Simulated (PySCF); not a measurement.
**Run report: CF₃ (charge −1), single-point calculation**

CF₃, charge −1, computed with SCS-MP2/cc-pVTZ, RHF (PySCF 2.14.0).

The geometry comes from this level: PBE0-D4/def2-TZVPD.

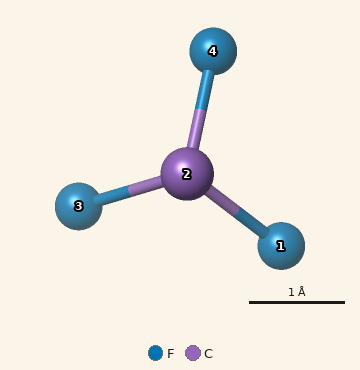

Figure 1. The input geometry (ball-and-stick view, seen on its broad side; atoms are numbered from 1 in the order of the input).

**Input file (input.py)**
```python
from pyscf import gto, scf, mp

molecule = gto.M(
    atom=[
    ('F', (-1.222100, 0.038800, 0.331900)),
    ('C', (-0.066700, -0.100500, -0.481500)),
    ('F', (0.670200, -1.034400, 0.293700)),
    ('F', (0.618700, 1.096100, -0.144200)),
],
    basis='cc-pvtz',
    charge=-1,
    spin=0,
    max_memory=1860,
    verbose=4,
)

calc0 = scf.RHF(molecule)
calc0.conv_tol = 1e-10
calc0.kernel()
if not calc0.converged:
    calc0 = calc0.newton().run(calc0.mo_coeff, calc0.mo_occ)

pt = mp.MP2(calc0, frozen=4).run()
e_final = calc0.e_tot + 1.2 * pt.e_corr_os + pt.e_corr_ss / 3
print('E(%s) = %.9f' % ('SCS-MP2', e_final))
```

Launch command:
```bash
OMP_NUM_THREADS=1 python input.py
```

**Output**
```
PySCF version 2.14.0

[INPUT] num. atoms = 4
[INPUT] num. electrons = 34
[INPUT] charge = -1
[INPUT] spin (= nelec alpha-beta = 2S) = 0
[INPUT] symmetry False subgroup None
[INPUT] Mole.unit = angstrom
[INPUT] Symbol           X                Y                Z      unit          X                Y                Z       unit  Magmom
[INPUT]  1 F     -1.222100000000   0.038800000000   0.331900000000 AA   -2.309434296831   0.073321373633   0.627200100743 Bohr   0.0
[INPUT]  2 C     -0.066700000000  -0.100500000000  -0.481500000000 AA   -0.126044732508  -0.189917475519  -0.909903128978 Bohr   0.0
[INPUT]  3 F      0.670200000000  -1.034400000000   0.293700000000 AA    1.266494448684  -1.954732703250   0.555012562785 Bohr   0.0
[INPUT]  4 F      0.618700000000   1.096100000000  -0.144200000000 AA    1.169173553268   2.071328805136  -0.272498507162 Bohr   0.0

nuclear repulsion = 119.483227654824
number of shells = 36
number of NR pGTOs = 168
number of NR cGTOs = 120
basis = cc-pvtz
ecp = {}

******** <class 'pyscf.scf.hf.RHF'> ********
method = RHF
initial guess = minao
damping factor = 0
level_shift factor = 0
DIIS = <class 'pyscf.scf.diis.CDIIS'>
diis_start_cycle = 1
diis_space = 8
diis_damp = 0
SCF conv_tol = 1e-10
SCF conv_tol_grad = None
SCF max_cycles = 50
direct_scf = True
direct_scf_tol = 1e-13
Set gradient conv threshold to 1e-05
Initial guess from minao.
init E= -336.193453896763
  HOMO = -0.218197615238608  LUMO = 0.213262927056075  gap/eV = 11.74064
cycle= 1 E= -336.144989293603  delta_E= 0.0485  |g|= 0.812  |ddm|= 1.69
  HOMO = -0.154395022398525  LUMO = 0.492308204525209  gap/eV = 17.59769
cycle= 2 E= -336.21959172296  delta_E= -0.0746  |g|= 0.553  |ddm|= 0.593
  HOMO = -0.1280341803716  LUMO = 0.51197275775612  gap/eV = 17.41548
cycle= 3 E= -336.260872895312  delta_E= -0.0413  |g|= 0.0523  |ddm|= 0.205
  HOMO = -0.126881783482325  LUMO = 0.515613116867009  gap/eV = 17.48318
cycle= 4 E= -336.262809619783  delta_E= -0.00194  |g|= 0.0182  |ddm|= 0.0981
  HOMO = -0.128776433958997  LUMO = 0.514756743979476  gap/eV = 17.51143
cycle= 5 E= -336.263073133772  delta_E= -0.000264  |g|= 0.00476  |ddm|= 0.0436
  HOMO = -0.127023904791558  LUMO = 0.515529308615337  gap/eV = 17.48476
cycle= 6 E= -336.26308684914  delta_E= -1.37e-05  |g|= 0.001  |ddm|= 0.0104
  HOMO = -0.127139115019025  LUMO = 0.515470411470869  gap/eV = 17.48630
cycle= 7 E= -336.263087223889  delta_E= -3.75e-07  |g|= 0.000168  |ddm|= 0.00149
  HOMO = -0.127096888539658  LUMO = 0.515478599260074  gap/eV = 17.48537
cycle= 8 E= -336.263087239775  delta_E= -1.59e-08  |g|= 4.45e-05  |ddm|= 0.000367
  HOMO = -0.127097082646804  LUMO = 0.515475031090523  gap/eV = 17.48528
cycle= 9 E= -336.263087240841  delta_E= -1.07e-09  |g|= 1.25e-05  |ddm|= 8.74e-05
  HOMO = -0.127095691636544  LUMO = 0.515475405125432  gap/eV = 17.48525
cycle= 10 E= -336.263087240885  delta_E= -4.4e-11  |g|= 4.98e-06  |ddm|= 1.52e-05
  HOMO = -0.127095022169968  LUMO = 0.515475568452402  gap/eV = 17.48524
```

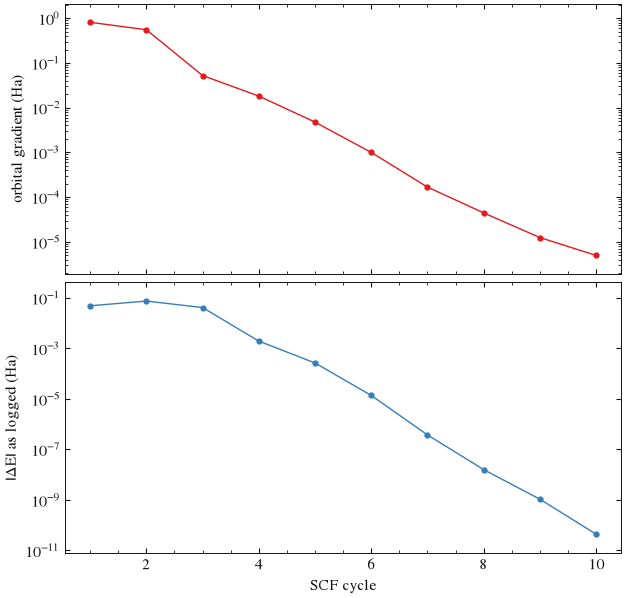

Figure 2. Convergence of the self-consistent field: orbital gradient and size of the energy change against the SCF cycle. The residual falls at every step.

```
Extra cycle  E= -336.26308724089  delta_E= -4.6e-12  |g|= 3.12e-06  |ddm|= 3.83e-06
converged SCF energy = -336.26308724089

******** <class 'pyscf.mp.mp2.RMP2'> ********
nocc = 13, nmo = 116
frozen orbitals 4
E(RMP2) = -337.181705170391  E_corr = -0.918617929501822
E(SCS-RMP2) = -337.15561821209  E_corr = -0.892530971200663
E_corr(same-spin) = -0.242089089463296
E_corr(oppo-spin) = -0.676528840038526
E(SCS-MP2) = -337.155618212
```

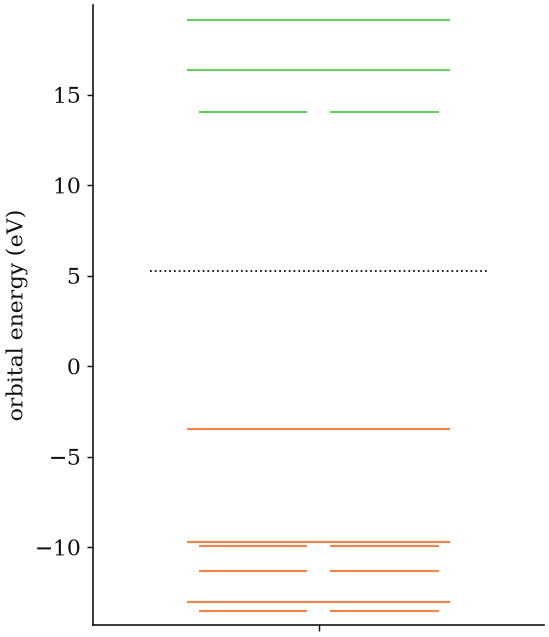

Figure 3. Orbital energies near the frontier (SCF reference); the dotted line parts filled from empty levels, and levels within 0.02 eV of each other stand side by side. Highest filled −3.46 eV, lowest empty 14.03 eV, 17.49 eV apart.

**Summary**

```csv
quantity,value
outcome,converged
total energy,−337.155618 hartree
SCF energy,−336.263087 hartree
correlation energy,−0.892531 hartree
basis functions,120
HOMO of the SCF reference,−3.46 eV
LUMO of the SCF reference,14.03 eV
hardware,"1 thread of Intel Xeon @ 2.70GHz, 189 GiB of memory available, shared host"
wall time,4.8 s
peak memory,0.4 GiB
```

**Remarks**

Also noted for this run: dipole of an ion depends on the origin.
